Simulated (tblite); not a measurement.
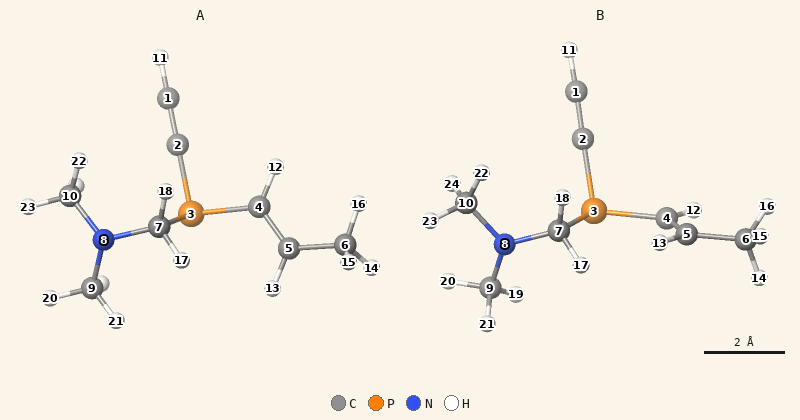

Two geometries of C$_{8}$H$_{14}$NP, drawn at one scale. One is the start of a relaxation, the other its converged end. The picture is a ball-and-stick view, seen at a tilt.

All numbers below come from tblite 0.8.0, GFN2-xTB geometry optimisation, gas phase. 

> Which geometry has the lower energy?

Structure A is the relaxed one. The energy falls by 23.5 kcal/mol in 183 geometry steps. The largest move after the best rigid fit is that of H13, 1.79 Å. By element the largest moves are H 1.79 Å, C 0.58 Å, N 0.30 Å, P 0.10 Å. Among the contacts that change: C2–P3 1.836 → 1.766 Å, P3–C7 1.848 → 1.916 Å, C6–H15 1.123 → 1.090 Å, C4–C5 1.356 → 1.327 Å. Among the angles between lasting bonds that change: C4–P3–C7 110.5° → 95.8°, C2–P3–C4 105.0° → 96.3°, C4–C5–C6 116.6° → 124.6°. Groups turn about P3–C4 by about 70°, C5–C6 by about 40°.

Time and hardware: the GFN2-xTB geometry optimisation behind this (24 atoms in its input) needed 1.8 s (wall time) on one thread of Arm Neoverse V1, with a peak memory of 0.18 GiB. The host was shared with other jobs.
